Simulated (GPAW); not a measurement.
# Work function of 1T-IrSTe monolayer at several levels

Aim: the work function of both faces of 1T-IrSTe monolayer, and its spread over functionals and bases.

Main program and level: GPAW 26.7.0; GPAW, PAW setups; layer in a repeated cell with vacuum, relaxation of atoms and in-plane cell, in the first sound run; inputs show where later runs differ.

## Step 1: The starting structure

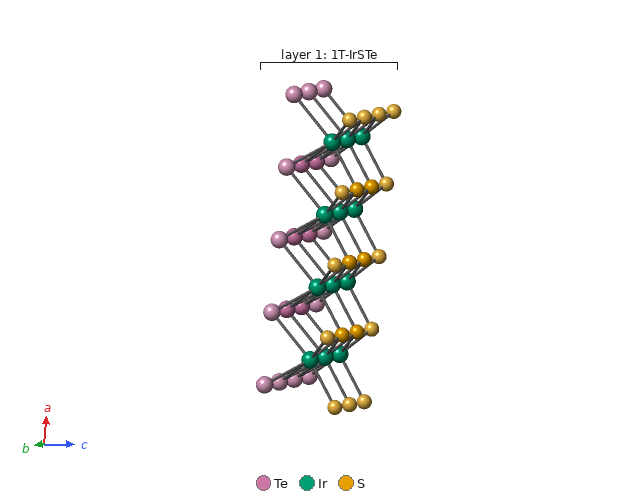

The starting structure, seen from the side, with the c axis across the page (tellurium pink, iridium teal, sulfur orange). 3×2×1 cells are drawn. Some periodic images of atoms are drawn too.

The cell holds 3 atoms: 1 Te, 1 Ir and 1 S. Cell: a = 3.581 Å, b = 3.581 Å, c = 18.782 Å, α = 90.0°, β = 90.0°, γ = 120.0°. Vacuum lies along c.

## Step 2: Relaxation

The atoms are relaxed first, since the surface dipole, and with it the work function, follows the positions of the outer layers.

run.py reads:

```python
import json
import numpy as np
from ase import Atoms
from ase.filters import FrechetCellFilter
from ase.optimize import BFGS
from gpaw import GPAW, PW

slab = Atoms(
    ['Te', 'Ir', 'S'],
    positions=[
        [1.79053, 1.03376, 8.00000],
        [0.00000, 0.00000, 9.68787],
        [-0.00000, 2.06752, 10.78161]],
    cell=[[3.58106, 0.0, 0.0], [-1.79053, 3.10129, 0.0], [0.0, 0.0, 18.7816]],
    pbc=[True, True, True])

slab.calc = GPAW(mode=PW(600), xc='PBE', kpts={'size': (9, 9, 1), 'gamma': True},
                 occupations={'name': 'fermi-dirac', 'width': 0.05}, nbands='160%',
                 convergence={'density': 1e-05}, maxiter=200,
                 symmetry={'tolerance': 1e-3}, txt='slab.txt')
result = {}
# The in-plane cell is free; stress needs a cell that repeats along all three vectors
path = []
opt = BFGS(FrechetCellFilter(slab, mask=[1, 1, 0, 0, 0, 1]), maxstep=0.2)
opt.attach(lambda: path.append((slab.get_potential_energy(), slab.positions.tolist(), slab.get_forces().tolist())))
result['relaxed'] = bool(opt.run(fmax=0.02, steps=45))
result['path'] = path
result['cell'] = slab.cell.tolist()
print('in-plane lattice', slab.cell.cellpar().round(4)[[0, 1, 5]])
energy = slab.get_potential_energy()
fermi = slab.calc.get_fermi_level()
v = slab.calc.get_electrostatic_potential().mean((0, 1)) - fermi
n = slab.calc.get_pseudo_density().mean((0, 1))
L = slab.cell[2, 2]
z = np.arange(len(v)) * L / len(v)
low, high = slab.positions[:, 2].min(), slab.positions[:, 2].max()
below, above = np.interp([low - 5.8, high + 5.8], z, v)
slopes = [np.interp(x, z, np.gradient(v, z)) for x in (low - 5.8, high + 5.8)]
eps = np.array([[slab.calc.get_eigenvalues(k, s) for k in range(len(slab.calc.get_ibz_k_points()))]
                for s in range(slab.calc.get_number_of_spins())]) - fermi
top, bottom = eps[eps < 0].max(), eps[eps > 0].min()
dipole = slab.get_dipole_moment()[2]
print(f'energy {energy:.4f} eV, Fermi level {fermi:.4f} eV, dipole {dipole:.5f} e A')
print(f'potential 5.8 A off the faces, from the Fermi level: lower {below:.4f} eV, upper {above:.4f} eV')
print(f'slope of the potential there: lower {slopes[0]:.5f}, upper {slopes[1]:.5f} eV/A')
print(f'nearest levels on the mesh: {top:.4f} and {bottom:.4f} eV')
print('magnetic moment', round(slab.get_magnetic_moment(), 3))
result.update(energy=energy, fermi=fermi, dipole=dipole, below=below, above=above, slopes=slopes, edges=[top, bottom],
              z=z.tolist(), v=v.tolist(), n=n.tolist(), positions=slab.positions.tolist(),
              forces=slab.get_forces(apply_constraint=False).tolist(), moments=slab.get_magnetic_moments().tolist())
json.dump(result, open('result.json', 'w'))
```

Started as:

```console
OMP_NUM_THREADS=1 OPENBLAS_NUM_THREADS=1 python run.py
```

Log:

```text
Step          Energy          fmax
BFGS:    0      -17.122805        0.662992
BFGS:    1      -17.140254        0.456726
BFGS:    2      -17.156402        0.041559
BFGS:    3      -17.156557        0.039028
BFGS:    4      -17.156628        0.031905
BFGS:    5      -17.156728        0.036805
BFGS:    6      -17.156820        0.044373
BFGS:    7      -17.157000        0.066814
BFGS:    8      -17.157405        0.093793
BFGS:    9      -17.158403        0.134781
BFGS:   10      -17.159366        0.146819
BFGS:   11      -17.160576        0.087353
BFGS:   12      -17.160976        0.002985
in-plane lattice [  3.6845   3.6845 120.    ]
energy -17.1502 eV, Fermi level -1.1797 eV, dipole -0.06972 e A
potential 5.8 A off the faces, from the Fermi level: lower 4.8246 eV, upper 5.0801 eV
slope of the potential there: lower -0.05689, upper -0.05697 eV/A
nearest levels on the mesh: -0.0207 and 0.0360 eV
magnetic moment 0.0
```

Elapsed: 8.1 min, on 1 thread of Arm Neoverse V1, shared host; peak memory 0.36 GiB.

Numbers from this step:

| Item | Value |
| --- | --- |
| dipole along the normal | -0.06972 e·Å |
| levels nearest the Fermi level on the mesh | -0.02069, 0.03597 eV from the Fermi level |

Electrostatic potential energy of an electron (without an applied field's), less the Fermi level, planar mean against z:

| z (Å) | electrostatic potential energy of an electron (without an applied field's), less the Fermi level, planar mean (eV) |
| --- | --- |
| 0 | 4.95 |
| 1 | 4.90 |
| 2 | 4.84 |
| 3 | 4.78 |
| 4 | 4.72 |
| 5 | 4.65 |
| 6 | 4.40 |
| 7 | 1.22 |
| 8 | -19.0 |
| 9 | -6.10 |
| 10 | -13.7 |
| 11 | -8.88 |
| 12 | 4.60 |
| 13 | 5.25 |
| 14 | 5.22 |
| 15 | 5.17 |
| 16 | 5.11 |
| 17 | 5.05 |
| 18 | 5.00 |

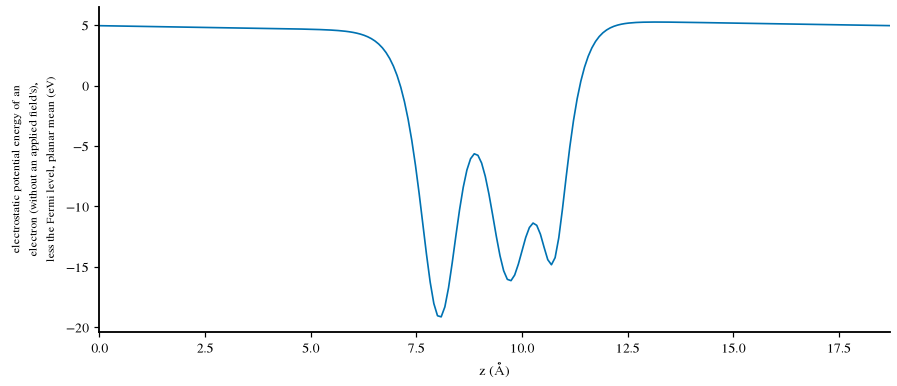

Electrostatic potential energy of an electron (without an applied field's), less the Fermi level, planar mean against z.

Table of pseudo valence density, planar mean by z:

| z (Å) | pseudo valence density, planar mean (e/Å³) |
| --- | --- |
| 4 | 3.7e-5 |
| 6 | 0.00923 |
| 8 | 0.101 |
| 10 | 0.993 |
| 12 | 0.0418 |
| 14 | 7.7e-5 |

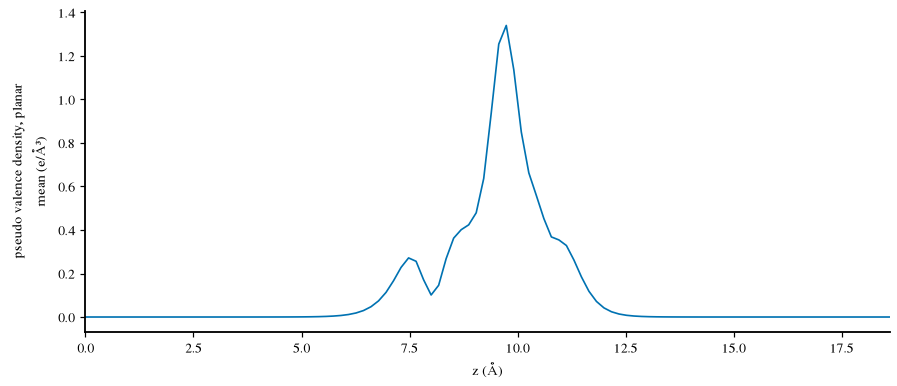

Pseudo valence density, planar mean, plotted against z.

The relaxation lowered the energy of the cell by 0.0375 eV (energies extrapolated to zero smearing; the optimiser's log prints free energies). The largest force left on a free atom is 0.0014 eV/Å.

## Step 3: The slab's potential

The work function is the vacuum plateau of the electrostatic potential less the Fermi level; a dipole layer lets the two faces have plateaus of their own.

This step: GPAW, PAW setups; slab in vacuum (GPAW 26.7.0).

The cell differs from the one that the last finished run ended in (c 18.782 → 18.693 Å).

run.py: that of step 2 with these lines changed.

```diff
@@ -3,4 +3,2 @@
 from ase import Atoms
-from ase.filters import FrechetCellFilter
-from ase.optimize import BFGS
 from gpaw import GPAW, PW
@@ -10,21 +8,14 @@
     positions=[
-        [1.79053, 1.03376, 8.00000],
-        [0.00000, 0.00000, 9.68787],
-        [-0.00000, 2.06752, 10.78161]],
-    cell=[[3.58106, 0.0, 0.0], [-1.79053, 3.10129, 0.0], [0.0, 0.0, 18.7816]],
-    pbc=[True, True, True])
+        [1.84226, 1.06363, 8.00000],
+        [0.00000, -0.00000, 9.63736],
+        [0.00000, 2.12725, 10.69341]],
+    cell=[[3.68452, 0.0, 0.0], [-1.84226, 3.19089, 0.0], [0.0, 0.0, 18.6934]],
+    pbc=[True, True, False])
 
-slab.calc = GPAW(mode=PW(600), xc='PBE', kpts={'size': (9, 9, 1), 'gamma': True},
+slab.calc = GPAW(mode=PW(400), xc='PBE', kpts={'size': (9, 9, 1), 'gamma': True},
                  occupations={'name': 'fermi-dirac', 'width': 0.05}, nbands='160%',
                  convergence={'density': 1e-05}, maxiter=200,
+                 poissonsolver={'dipolelayer': 'xy'},
                  symmetry={'tolerance': 1e-3}, txt='slab.txt')
 result = {}
-# The in-plane cell is free; stress needs a cell that repeats along all three vectors
-path = []
-opt = BFGS(FrechetCellFilter(slab, mask=[1, 1, 0, 0, 0, 1]), maxstep=0.2)
-opt.attach(lambda: path.append((slab.get_potential_energy(), slab.positions.tolist(), slab.get_forces().tolist())))
-result['relaxed'] = bool(opt.run(fmax=0.02, steps=45))
-result['path'] = path
-result['cell'] = slab.cell.tolist()
-print('in-plane lattice', slab.cell.cellpar().round(4)[[0, 1, 5]])
 energy = slab.get_potential_energy()
```

Log:

```text
energy -17.0837 eV, Fermi level -1.1698 eV, dipole -0.05131 e A
potential 5.8 A off the faces, from the Fermi level: lower 4.5712 eV, upper 5.3574 eV
slope of the potential there: lower -0.00001, upper -0.00007 eV/A
nearest levels on the mesh: -0.0206 and 0.0360 eV
magnetic moment 0.0
```

Run time: 28 s. Hardware: 1 thread; peak memory 0.2 GiB.

Numbers from this step:

```yaml
dipole_along_the_normal: -0.05131 e·Å
levels_nearest_the_fermi_level_on_the_mesh: -0.02058, 0.03597 eV from the Fermi level
upper_work_function: 5.357 eV
lower_work_function: 4.571 eV
```

Electrostatic potential energy of an electron (without an applied field's), less the Fermi level, planar mean against z:

| z (Å) | electrostatic potential energy of an electron (without an applied field's), less the Fermi level, planar mean (eV) |
| --- | --- |
| 0 | 4.96 |
| 1 | 4.57 |
| 2 | 4.57 |
| 3 | 4.57 |
| 4 | 4.57 |
| 5 | 4.55 |
| 6 | 4.32 |
| 7 | 0.754 |
| 8 | -19.2 |
| 9 | -6.53 |
| 10 | -13.1 |
| 11 | -7.48 |
| 12 | 4.72 |
| 13 | 5.33 |
| 14 | 5.36 |
| 15 | 5.36 |
| 16 | 5.36 |
| 17 | 5.36 |
| 18 | 5.36 |

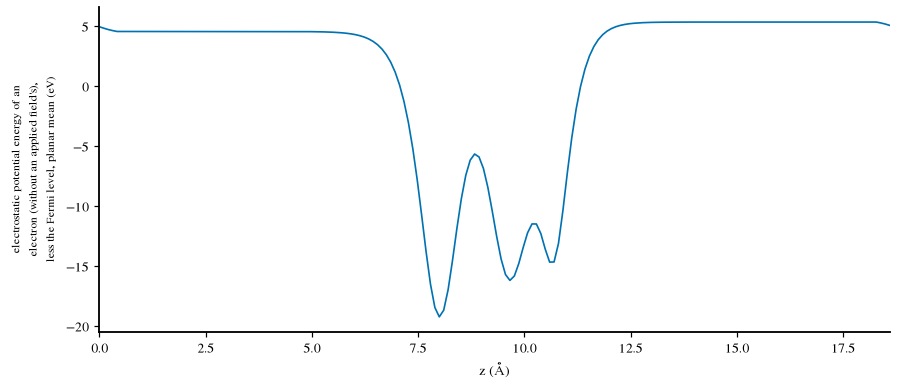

Electrostatic potential energy of an electron (without an applied field's), less the Fermi level, planar mean against z.

Table of pseudo valence density, planar mean by z:

| z (Å) | pseudo valence density, planar mean (e/Å³) |
| --- | --- |
| 4 | 4.7e-5 |
| 6 | 0.0105 |
| 8 | 0.124 |
| 10 | 0.921 |
| 12 | 0.0374 |
| 14 | 6.5e-5 |

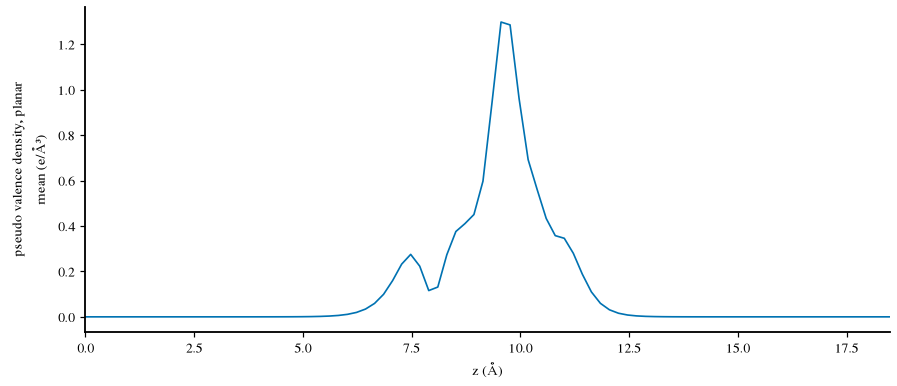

Pseudo valence density, planar mean, plotted against z.

The potential is flat to 7.3e-5 eV/Å where it is read, so the vacuum is wide enough.

## Step 4: OptPBE vdW: xc = "optPBE-vdW"

The same geometry under optPBE-vdW, to see how far the functional moves the levels against the vacuum (the van der Waals functionals take revPBE setups).

run.py: that of step 3 with these lines changed.

```diff
@@ -14,3 +14,3 @@
 
-slab.calc = GPAW(mode=PW(400), xc='PBE', kpts={'size': (9, 9, 1), 'gamma': True},
+slab.calc = GPAW(mode=PW(400), xc='optPBE-vdW', kpts={'size': (9, 9, 1), 'gamma': True},
                  occupations={'name': 'fermi-dirac', 'width': 0.05}, nbands='160%',
```

Log:

```text
energy -53.9113 eV, Fermi level -1.3359 eV, dipole -0.05160 e A
potential 5.8 A off the faces, from the Fermi level: lower 4.7898 eV, upper 5.5806 eV
slope of the potential there: lower -0.00002, upper -0.00007 eV/A
nearest levels on the mesh: -0.0220 and 0.0413 eV
magnetic moment 0.0
```

It took 39 s on 1 thread; peak memory 0.34 GiB.

Numbers from this step:

```
dipole along the normal                    : -0.05160 e·Å
levels nearest the Fermi level on the mesh : -0.02200, 0.04132 eV from the Fermi level
upper work function                        : 5.581 eV
lower work function                        : 4.790 eV
```

Table of electrostatic potential energy of an electron (without an applied field's), less the Fermi level, planar mean by z:

| z (Å) | electrostatic potential energy of an electron (without an applied field's), less the Fermi level, planar mean (eV) |
| --- | --- |
| 0 | 5.19 |
| 1 | 4.79 |
| 2 | 4.79 |
| 3 | 4.79 |
| 4 | 4.79 |
| 5 | 4.77 |
| 6 | 4.50 |
| 7 | 0.841 |
| 8 | -19.2 |
| 9 | -6.54 |
| 10 | -13.0 |
| 11 | -7.43 |
| 12 | 4.88 |
| 13 | 5.55 |
| 14 | 5.58 |
| 15 | 5.58 |
| 16 | 5.58 |
| 17 | 5.58 |
| 18 | 5.58 |

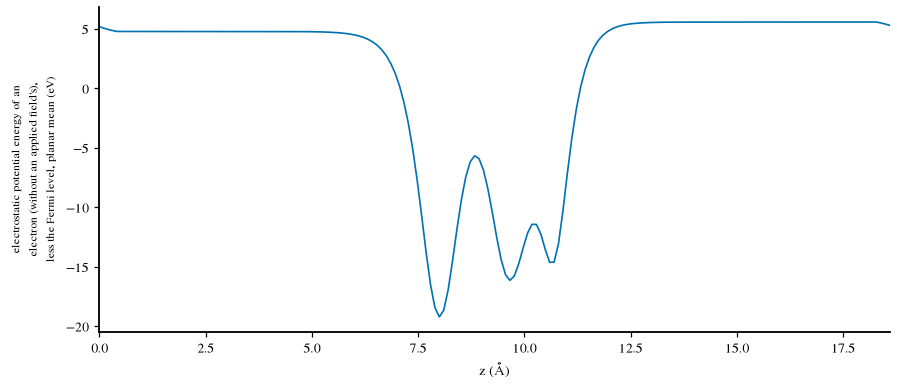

Electrostatic potential energy of an electron (without an applied field's), less the Fermi level, planar mean against z.

Table of pseudo valence density, planar mean by z:

| z (Å) | pseudo valence density, planar mean (e/Å³) |
| --- | --- |
| 4 | 6.6e-5 |
| 5 | 8.1e-4 |
| 6 | 0.0109 |
| 7 | 0.141 |
| 8 | 0.124 |
| 9 | 0.498 |
| 10 | 0.922 |
| 11 | 0.346 |
| 12 | 0.0380 |
| 13 | 0.00174 |
| 14 | 8.9e-5 |

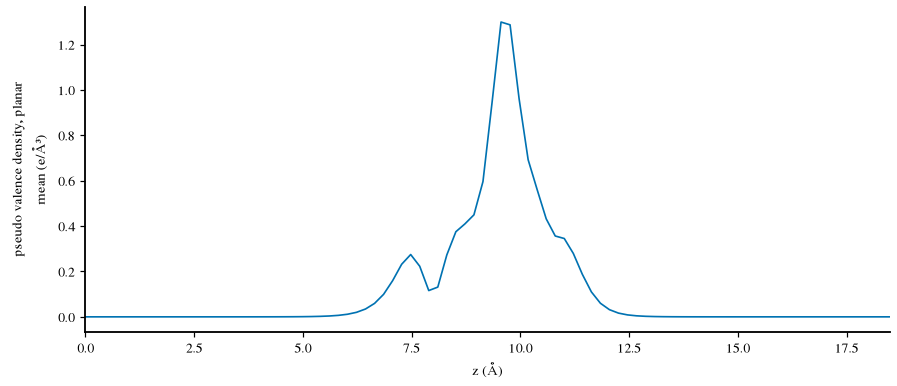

Pseudo valence density, planar mean, plotted against z.

Force by atom:

| atom | x (eV/Å) | y (eV/Å) | z (eV/Å) | size |
| --- | --- | --- | --- | --- |
| Te1 | 0.000 | 0.000 | -0.460 | 0.460 |
| Ir2 | 0.000 | 0.000 | -0.023 | 0.023 |
| S3 | 0.000 | 0.000 | 0.484 | 0.484 |

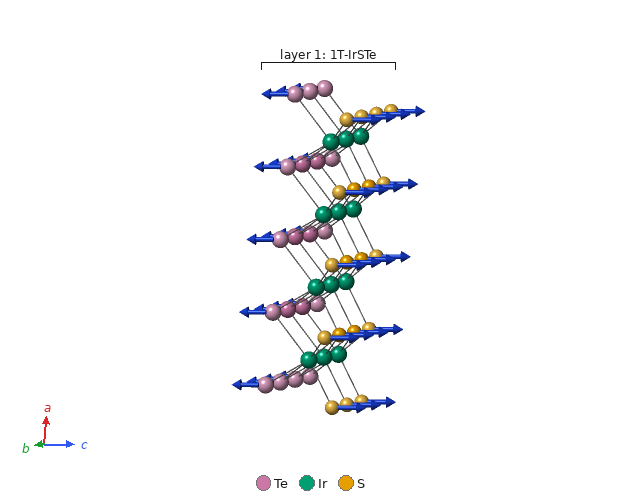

Force as arrows, the longest 0.484 eV/Å. 3×2×1 cells are drawn. Some periodic images of atoms are drawn too.

The upper face's work function is 5.581 eV, against 5.357 eV in the first plane-wave PBE run at this geometry.

## Step 5: Self-consistent run: xc = "LDA"

The same geometry under LDA, to see how far the functional moves the levels against the vacuum.

run.py: that of step 4 with these lines changed.

```diff
@@ -14,3 +14,3 @@
 
-slab.calc = GPAW(mode=PW(400), xc='optPBE-vdW', kpts={'size': (9, 9, 1), 'gamma': True},
+slab.calc = GPAW(mode=PW(400), xc='LDA', kpts={'size': (9, 9, 1), 'gamma': True},
                  occupations={'name': 'fermi-dirac', 'width': 0.05}, nbands='160%',
```

Log:

```text
energy -19.6511 eV, Fermi level -1.4157 eV, dipole -0.04908 e A
potential 5.8 A off the faces, from the Fermi level: lower 4.8207 eV, upper 5.5726 eV
slope of the potential there: lower 0.00000, upper -0.00007 eV/A
nearest levels on the mesh: -0.0149 and 0.0286 eV
magnetic moment 0.0
```

The job ended after 26 s (1 thread; peak memory 0.19 GiB).

Numbers from this step:

```
dipole along the normal                    : -0.04908 e·Å
levels nearest the Fermi level on the mesh : -0.01492, 0.02857 eV from the Fermi level
upper work function                        : 5.573 eV
lower work function                        : 4.821 eV
```

The upper face's work function is 5.573 eV, against 5.357 eV in the first plane-wave PBE run at this geometry.

## Step 6: Self-consistent run: xc = "RPBE"

The same geometry under RPBE, to see how far the functional moves the levels against the vacuum.

run.py: that of step 5 with these lines changed.

```diff
@@ -14,3 +14,3 @@
 
-slab.calc = GPAW(mode=PW(400), xc='LDA', kpts={'size': (9, 9, 1), 'gamma': True},
+slab.calc = GPAW(mode=PW(400), xc='RPBE', kpts={'size': (9, 9, 1), 'gamma': True},
                  occupations={'name': 'fermi-dirac', 'width': 0.05}, nbands='160%',
```

Log:

```text
energy -15.8743 eV, Fermi level -1.0816 eV, dipole -0.05289 e A
potential 5.8 A off the faces, from the Fermi level: lower 4.4697 eV, upper 5.2802 eV
slope of the potential there: lower -0.00001, upper -0.00007 eV/A
nearest levels on the mesh: -0.0220 and 0.0380 eV
magnetic moment 0.0
```

The job ended after 29 s (1 thread; peak memory 0.2 GiB).

This step gave:

```yaml
dipole_along_the_normal: -0.05289 e·Å
levels_nearest_the_fermi_level_on_the_mesh: -0.02204, 0.03798 eV from the Fermi level
upper_work_function: 5.280 eV
lower_work_function: 4.470 eV
```

The upper face's work function is 5.280 eV, against 5.357 eV in the first plane-wave PBE run at this geometry.

## Step 7: Self-consistent run: xc = "vdW-DF2"

The same geometry under vdW-DF2, to see how far the functional moves the levels against the vacuum (the van der Waals functionals take revPBE setups).

run.py: that of step 6 with these lines changed.

```diff
@@ -14,3 +14,3 @@
 
-slab.calc = GPAW(mode=PW(400), xc='RPBE', kpts={'size': (9, 9, 1), 'gamma': True},
+slab.calc = GPAW(mode=PW(400), xc='vdW-DF2', kpts={'size': (9, 9, 1), 'gamma': True},
                  occupations={'name': 'fermi-dirac', 'width': 0.05}, nbands='160%',
```

Log:

```text
energy -302.5034 eV, Fermi level -1.4009 eV, dipole -0.05051 e A
potential 5.8 A off the faces, from the Fermi level: lower 4.9330 eV, upper 5.7071 eV
slope of the potential there: lower -0.00010, upper -0.00005 eV/A
nearest levels on the mesh: -0.0156 and 0.0340 eV
magnetic moment 0.0
```

Run time: 38 s. Hardware: 1 thread; peak memory 0.35 GiB.

Numbers from this step:

```yaml
dipole_along_the_normal: -0.05051 e·Å
levels_nearest_the_fermi_level_on_the_mesh: -0.01561, 0.03404 eV from the Fermi level
upper_work_function: 5.707 eV
lower_work_function: 4.933 eV
```

Table of electrostatic potential energy of an electron (without an applied field's), less the Fermi level, planar mean by z:

| z (Å) | electrostatic potential energy of an electron (without an applied field's), less the Fermi level, planar mean (eV) |
| --- | --- |
| 0 | 5.32 |
| 1 | 4.93 |
| 2 | 4.93 |
| 3 | 4.93 |
| 4 | 4.93 |
| 5 | 4.91 |
| 6 | 4.62 |
| 7 | 0.849 |
| 8 | -19.3 |
| 9 | -6.80 |
| 10 | -13.2 |
| 11 | -7.43 |
| 12 | 4.98 |
| 13 | 5.67 |
| 14 | 5.70 |
| 15 | 5.71 |
| 16 | 5.71 |
| 17 | 5.71 |
| 18 | 5.71 |

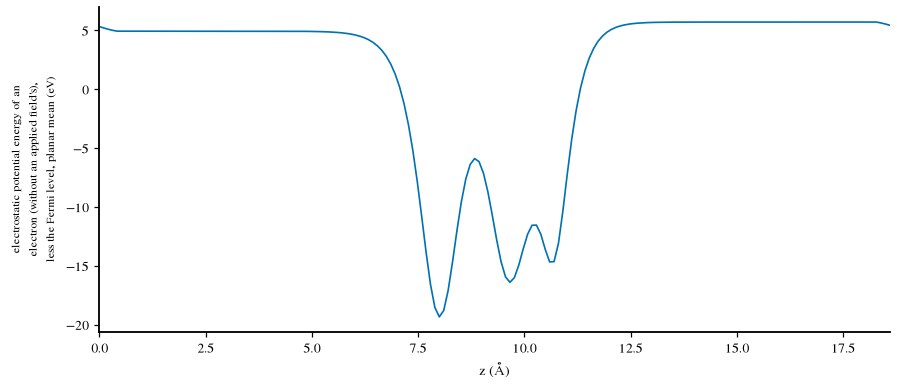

Electrostatic potential energy of an electron (without an applied field's), less the Fermi level, planar mean, plotted against z.

The upper face's work function is 5.707 eV, against 5.357 eV in the first plane-wave PBE run at this geometry.

(Continued in part 2 of 2.)

[Logs are printed without paths, hosts, clocks, repeated set-up lines and the standing remarks that a program may print on its own settings, such as how far it seeks lower states.]

[Hosts, paths, dates, database ids (printed as entryN), source tags and the programs' standing remarks are cut or masked in the printed files.]
